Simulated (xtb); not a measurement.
# C2H6AlBr (SMILES C[CH2][AlH][Br]): GFN1-xTB (GBSA methanol, etemp 100 K, reference state bar1M)

Aim: the energy of C2H6AlBr. 

Program for the calculation: xtb 6.7.1.

1 further run of the same task is left out (set aside as unsound or not needed).

## 1. The molecule

C2H6AlBr: 10 atoms, total charge 0, spin state singlet. SMILES: `C[CH2][AlH][Br]`. The shape is built from the SMILES string. This is one conformer, not always the lowest.

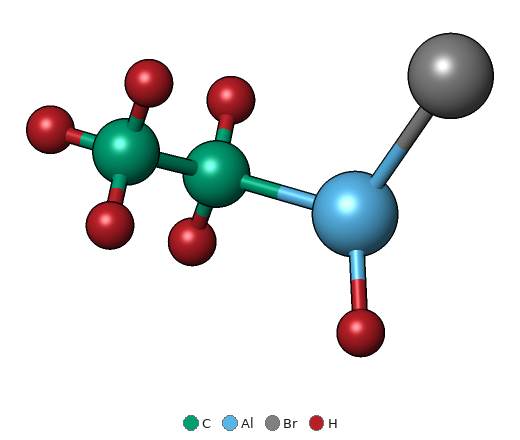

The structure, seen from a chosen angle (carbon teal, aluminium blue, bromine grey, hydrogen red).

## 2. A single-point energy at GFN1-xTB (GBSA methanol, etemp 100 K, reference state bar1M)

detailed.inp

```
$scc
   temp=100
$end
```

embedded.xyz

```xyz
10

C     -0.988028    0.739702    0.202269
C     -0.351928   -0.363789   -0.631316
Al     1.408252   -0.929987    0.132403
Br     3.242259    0.563173   -0.057114
H     -1.960405    1.030487   -0.247916
H     -0.327750    1.632767    0.228203
H     -1.169028    0.384333    1.239109
H     -0.187811   -0.000555   -1.667641
H     -1.026363   -1.245282   -0.661229
H      1.360803   -1.810849    1.463232
```

calc.py

```python
import subprocess
from rdkit import Chem
from rdkit.Chem import AllChem

molecule = Chem.AddHs(Chem.MolFromSmiles("C[CH2][AlH][Br]"))
AllChem.EmbedMolecule(molecule, randomSeed=713)
AllChem.UFFOptimizeMolecule(molecule)
Chem.MolToXYZFile(molecule, "embedded.xyz")
run = subprocess.run(["xtb", "embedded.xyz", "--sp", "--pop", "--gbsa", "methanol", "bar1M", "--gfn", "1", "--acc", "0.01", "--input", "detailed.inp"], capture_output=True, text=True)
print(run.stdout)
```

The run is started by

```bash
$ python calc.py
```

The log of the run:

```text
* xtb version 6.7.1
[...]
      * Solvation model:               GBSA
        Solvent                        methanol
[...]
        Solvent mass                       3.2040E+01 g/mol
[...]
          :  # basis functions                  40          :
[...]
          :  # electrons                        24          :
[...]
          :  Hamiltonian                  GFN1-xTB          :
[...]
          :  net charge                          0          :
          :  unpaired electrons                  0          :
[...]
   *** convergence criteria satisfied after 13 iterations ***
[...]
         ::                     SUMMARY                     ::
         :::::::::::::::::::::::::::::::::::::::::::::::::::::
         :: total energy             -12.682118184925 Eh    ::
         :: total w/o Gsasa/hb       -12.676663513746 Eh    ::
         :: gradient norm              0.039507303652 Eh/a0 ::
         :: HOMO-LUMO gap              3.922843573635 eV    ::
         ::.................................................::
         :: SCC energy               -12.779029899662 Eh    ::
         :: -> electrostatic           0.006114064544 Eh    ::
         :: -> Gsolv                  -0.005921321895 Eh    ::
         ::    -> Gelec               -0.000466650716 Eh    ::
         ::    -> Gsasa               -0.010391790120 Eh    ::
         ::    -> Ghb                 -0.000472354181 Eh    ::
         ::    -> Gshift               0.005409473122 Eh    ::
         :: repulsion energy           0.100126314733 Eh    ::
         :: dispersion energy         -0.003214599996 Eh    ::
         :: halogen bond corr.         0.000000000000 Eh    ::
[...]
        12        2.0000           -0.4081774             -11.1071 (HOMO)
        13                         -0.2640156              -7.1842 (LUMO)
[...]
     #   Z sym  total        # sym  WBO       # sym  WBO       # sym  WBO
 ---------------------------------------------------------------------------
     1   6 C    3.999 --     2 C    1.007     5 H    0.974     6 H    0.969
                             7 H    0.966
     2   6 C    3.958 --     1 C    1.007     8 H    0.941     9 H    0.939
                             3 Al   0.872    10 H    0.116
     3  13 Al   3.183 --     4 Br   1.288     2 C    0.872    10 H    0.807
     4  35 Br   1.431 --     3 Al   1.288
     5   1 H    1.008 --     1 C    0.974
     6   1 H    1.003 --     1 C    0.969
     7   1 H    1.001 --     1 C    0.966
     8   1 H    1.002 --     2 C    0.941
     9   1 H    1.001 --     2 C    0.939
    10   1 H    0.982 --     3 Al   0.807     2 C    0.116
 ---------------------------------------------------------------------------
[...]
          | TOTAL ENERGY              -12.682118184925 Eh   |
          | GRADIENT NORM               0.039507303652 Eh/α |
          | HOMO-LUMO GAP               3.922843573635 eV   |
           -------------------------------------------------
[...]
```

Run time: 0.18 s. Hardware: 1 thread of Intel Xeon 6975P-C (Granite Rapids), shared host.

## 3. What came out

At GFN1-xTB (GBSA methanol, etemp 100 K, reference state bar1M):

```
                  quantity         value
              total energy  -12.68212 Eh
             dipole moment        3.79 D
               HOMO energy     -11.11 eV
               LUMO energy      -7.18 eV
             HOMO–LUMO gap       3.92 eV
         dispersion energy  -8.44 kJ/mol
solvent term in the energy  -15.5 kJ/mol
```

**Reading.** Mulliken charges run from -0.15 on C2 to +0.28 on Al3.
